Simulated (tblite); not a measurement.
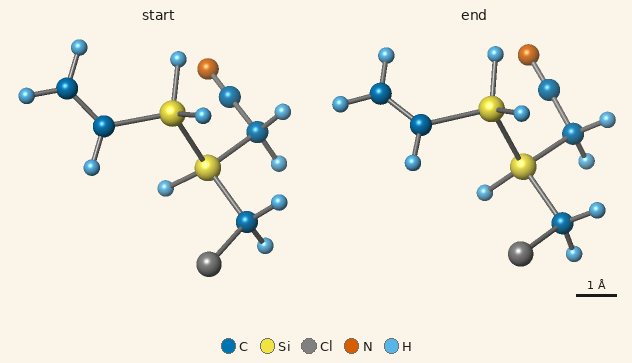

The structure of C₅H₁₀ClNSi₂ before (left) and after (right) a relaxation, at one scale.

Style: ball-and-stick. Shown from a free direction.

All numbers below come from GFN2-xTB geometry optimisation, gas phase (tblite 0.8.0). 

What changed between the two?

The atom that moves furthest after the best rigid fit is an H atom (0.59 Å). Largest moves by element: H 0.59 Å, N 0.50 Å, Cl 0.33 Å, C 0.24 Å, Si 0.17 Å. Some distances before and after: Si–Si 2.241 → 2.330 Å, C–Si 1.804 → 1.881 Å, C–Si 1.878 → 1.933 Å, C–H 1.132 → 1.088 Å. Among the angles between lasting bonds that change: Si–Si–H 109.1° → 118.1°, C–Si–H 112.4° → 104.7°, Si–C–H 107.0° → 114.2°. Among other motions, groups turn about C–Si by about 25°. The energy falls by 0.539 eV in 123 geometry steps.

Run time: the GFN2-xTB geometry optimisation behind this (19 atoms in its input) needed 2.2 s (wall time) on one thread of Arm Neoverse N1, with a peak memory of 0.18 GiB. The host was shared with other jobs, which can slow a run.
